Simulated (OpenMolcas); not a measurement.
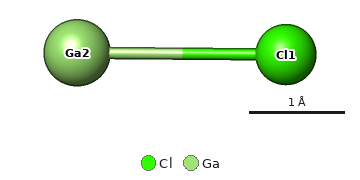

**Figure 1.** The input geometry (ball-and-stick view, seen on its broad side; atoms are numbered from 1 in the order of the input). Sticks mark near contacts.

Single-point calculation, with input and output: GaCl (part 1 of 2)

The run: single-point calculation of GaCl, SMILES [Cl][Ga]. Method and program: RASSCF/ANO-RCC-VDZP, DKH2 (OpenMolcas 26.06).

The geometry comes from this level: PBE0-D4/def2-TZVP.

Input:
```
* ClGa RASSCF
>>> EXPORT MOLCAS_PRINT=2
&GATEWAY
Coord=geom.xyz
Basis=ANO-RCC-VDZP
Group=NoSym
&SEWARD
&RASSCF
FileOrb=$CurrDir/step2.RasOrb
Spin=1
Nactel=4 2 2
Inactive=22
Ras1=2
Ras2=0
Ras3=2
OrbListing=NoCore
```

File geom.xyz:
```
2

Cl     0.000000     0.000000    -0.023560
Ga     0.000000     0.000000     2.192160
```

Launched with:
```bash
export MOLCAS_MEM=1860
pymolcas step9.input > step9.log
```

The program's output:
```
--- Start Module: gateway ---

                                              &GATEWAY

                       available to each process: 1.9 GB of memory, 1 thread

++    Symmetry information:
      ---------------------

                    Character Table for C1

                             E
                    a        1  x, y, xy, Rz, z, xz, Ry, yz, Rx, I
--

++    Basis set information:
      ----------------------

      Basis set label: CL.ANO-RCC...4S3P1D.

      Electronic valence basis set:
      ------------------
      Associated Effective Charge  17.000000 au
      Associated Actual Charge     17.000000 au
      Nuclear Model: Point charge

      Shell  nPrim  nBasis  Cartesian Spherical Contaminant
         s      17       4        X
         p      12       3        X
         d       5       1                 X

      Basis set label: GA.ANO-RCC...5S4P2D.

      Electronic valence basis set:
      ------------------
      Associated Effective Charge  31.000000 au
      Associated Actual Charge     31.000000 au
      Nuclear Model: Point charge

      Shell  nPrim  nBasis  Cartesian Spherical Contaminant
         s      20       5        X
         p      17       4        X
         d      11       2                 X
--

++    Molecular structure info:
      -------------------------

                    ************************************************
                    **** Cartesian Coordinates / bohr, angstrom ****
                    ************************************************

     Center  Label                x              y              z                     x              y              z
        1      CL1              0.000000       0.000000      -0.044522              0.000000       0.000000      -0.023560
        2      GA2              0.000000       0.000000       4.142582              0.000000       0.000000       2.192160
--

            Nuclear Potential Energy            125.86264959 au

--- Stop Module: gateway /rc=_RC_ALL_IS_WELL_ ---

--- Start Module: seward ---

                                              &SEWARD

                       available to each process: 1.9 GB of memory, 1 thread

               SEWARD will generate:
                  Multipole Moment integrals up to order  2
                  Kinetic Energy integrals
                  Nuclear Attraction integrals (point charge)
                  One-Electron Hamiltonian integrals
                  Velocity integrals
                  Relativistic Douglas-Kroll-Hess integrals:
                    - Parametrization         : EXP
                    - DKH order of Hamiltonian: 2
                    - DKH order of Properties : 0
                         - multipole moment operators
                         - electric potential operators
                         - contact operators
                  Orbital angular momentum around (  0.0000   0.0000   2.7333 )
                  Velocity quadrupole around (  0.0000   0.0000   2.7333 )
                  Atomic mean-field integrals
                  Two-Electron Repulsion integrals

                   Integrals are discarded if absolute value <: 1.00E-14
                   Integral cutoff threshold is set to       <: 1.00E-16

            Nuclear Potential Energy            125.86264959 au

      Basis set specifications :
      Symmetry species         a
      Basis functions           45

--- Stop Module: seward /rc=_RC_ALL_IS_WELL_ ---
--- Module seward spent 2 seconds ---

--- Start Module: rasscf ---

                                              &RASSCF

                       available to each process: 1.9 GB of memory, 1 thread

      Header of the ONEINT file:
      --------------------------

      OrdInt status: non-squared

      Cartesian coordinates in angstrom:
      -----------------------------------------------------
      No.  Label        X            Y            Z
      -----------------------------------------------------
       1   CL1        0.00000000   0.00000000  -0.02356000
       2   GA2        0.00000000   0.00000000   2.19216000
      -----------------------------------------------------
      Nuclear repulsion energy =  125.86264959

++    Wave function specifications:
      -----------------------------

      Number of closed shell electrons          44
      Number of electrons in active shells       4
      Max number of holes in RAS1 space          2
      Max nr of electrons in RAS3 space          2
      Number of inactive orbitals               22
      Number of active orbitals                  4
      Number of secondary orbitals              19
      Spin quantum number                      0.0
      State symmetry                             1
--

++    Orbital specifications:
      -----------------------

      Symmetry species                           1
                                                 a
      Frozen orbitals                            0
      Inactive orbitals                         22
      Active orbitals                            4
      RAS1 orbitals                              2
      RAS2 orbitals                              0
      RAS3 orbitals                              2
      Secondary orbitals                        19
      Deleted orbitals                           0
      Number of basis functions                 45
--

++    CI expansion specifications:
      ----------------------------

      Number of CSFs                            15
      Number of spin combinations               16
      Number of determinants                    27
      Number of root(s) required                 1
      Root chosen for geometry opt.              1
      CI root used                               1

      highest root included in the CI            1
      max. size of the explicit Hamiltonian     15
--

++    Optimization specifications:
      ----------------------------

      RASSCF algorithm: Conventional
      Maximum number of macro iterations       200
      Maximum number of SX iterations          100
      Threshold for RASSCF energy            1.000E-08
      Threshold for max MO rotation          1.000E-01
      Threshold for max BLB element          1.000E-04
      Level shift parameter                  5.000E-01
      Make Quasi-Newton update
--

      The MO-coefficients are taken from the file:
      step2.RasOrb
      Title: RASSCF average (pseudo-natural) orbitals

      Total molecular charge    0.00

      ************************************************************************************************************************
      *                                            Wave function control section                                             *
      ************************************************************************************************************************

                                         RASSCF iterations: Energy and convergence statistics
                                         ----------------------------------------------------

          iter iter root      energy       change     param      element    value   shift minimum  type update hh:mm:ss
 Nr of preliminary CI iterations:   1
      Total energies have been shifted. Add                -2000.00 au
        1   1    5    1  -403.16635304    0.00E+00   9.30E-04   24  25 1 -6.15E-05   0.15   0.00    SX    NO    0:00:00
        2   1    5    1  -403.16635306   -1.22E-08*  7.68E-04   24  25 1 -6.07E-05   0.15   0.00    SX    NO    0:00:00
        3   1    5    1  -403.16635306   -5.29E-09   6.49E-04   24  25 1 -6.01E-05   0.15   0.00    SX    NO    0:00:00
        4   1    5    1  -403.16635306   -3.98E-09   5.48E-04   24  25 1 -5.95E-05   0.15   0.00    SX    NO    0:00:00
      Convergence after  4 iterations
        5   1    5    1  -403.16635307   -3.42E-09   5.48E-04   24  25 1 -5.90E-05   0.15   0.00    SX    NO    0:00:00

      ************************************************************************************************************************
                                                      Wave function printout:
                       occupation of active orbitals, and spin coupling of open shells (u,d: Spin up or down)
      ************************************************************************************************************************

      Note: transformation to natural orbitals
      has been made, which may change the order of the CSFs.

      printout of CI-coefficients larger than  0.05 for root  1
      energy=   -2403.166353
      conf/sym  1111     Coeff  Weight
             1  2200  -0.98694 0.97406
            12  0220   0.14421 0.02080
            14  0202   0.06737 0.00454

      Natural orbitals and occupation numbers for root  1
      sym 1:   1.948764   1.999350   0.042203   0.009683

      ************************************************************************************************************************
      *                                                    Final results                                                     *
      ************************************************************************************************************************

++    Final optimization conditions:
      ------------------------------

      Average CI energy                           -2403.16635307
      RASSCF energy for state  1                  -2403.16635307
      Super-CI energy                                -0.00000000
      RASSCF energy change                           -0.00000000
      Max change in MO coefficients              -5.480E-04
      Max non-diagonal density matrix element     5.484E-04
      Maximum BLB matrix element                 -5.897E-05
      (orbital pair  24,  25 in symmetry   1)
      Norm of electronic gradient            6.108E-05
--

      Final state energy(ies):
      ------------------------

::    RASSCF root number  1 Total energy:  -2403.16635307

++    Molecular orbitals:
      -------------------

      Pseudonatural active orbitals and approximate occupation numbers

      Molecular orbitals for symmetry species 1: a

      Orbital                 1         2         3         4         5         6         7         8         9        10
      Energy          -383.6967 -105.1583  -49.3101  -42.7711  -42.7709  -42.7700  -10.5801   -7.9819   -7.9802   -7.9802
      Occ. No.           2.0000    2.0000    2.0000    2.0000    2.0000    2.0000    2.0000    2.0000    2.0000    2.0000
```

Run time: the OpenMolcas run behind this (2 atoms in its input) took 2.9 s (wall time) on one thread of Intel Xeon 6975P-C (Granite Rapids). The host was shared, so the time is rough.
